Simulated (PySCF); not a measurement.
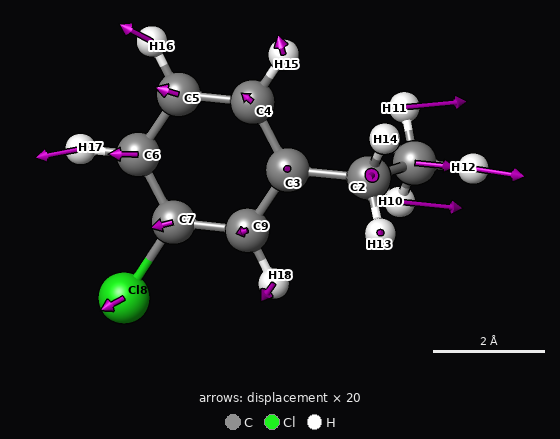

This is a relaxation of C8H9Cl. The starting structure is drawn; purple arrows show the displacements, magnified 20 times. The two geometries are superimposed by the best rigid fit.

Style: ball-and-stick. Shown at a tilt.

The start comes from GFN2-xTB.

All numbers below come from PySCF, PBE0-D3(BJ)/def2-SVP geometry optimisation, gas phase. 

Describe the change and its energy.

Answer. Over 4 geometry steps the energy falls by 1.09 kcal/mol. Largest force component: 0.67 eV/Å at the start, 0.017 eV/Å at the end. The largest moves after the best rigid fit, 0.062 Å, are those of H atoms. Largest moves by element: H 0.062 Å, C 0.038 Å, Cl 0.027 Å. Among the contacts that change: C–H 1.078 → 1.091 Å, C–H 1.091 → 1.102 Å, C–C 1.389 → 1.400 Å. Among the angles between lasting bonds that change: C–C–C 110.3° → 112.5°. The run took of the order of 70 core-seconds on a shared host.
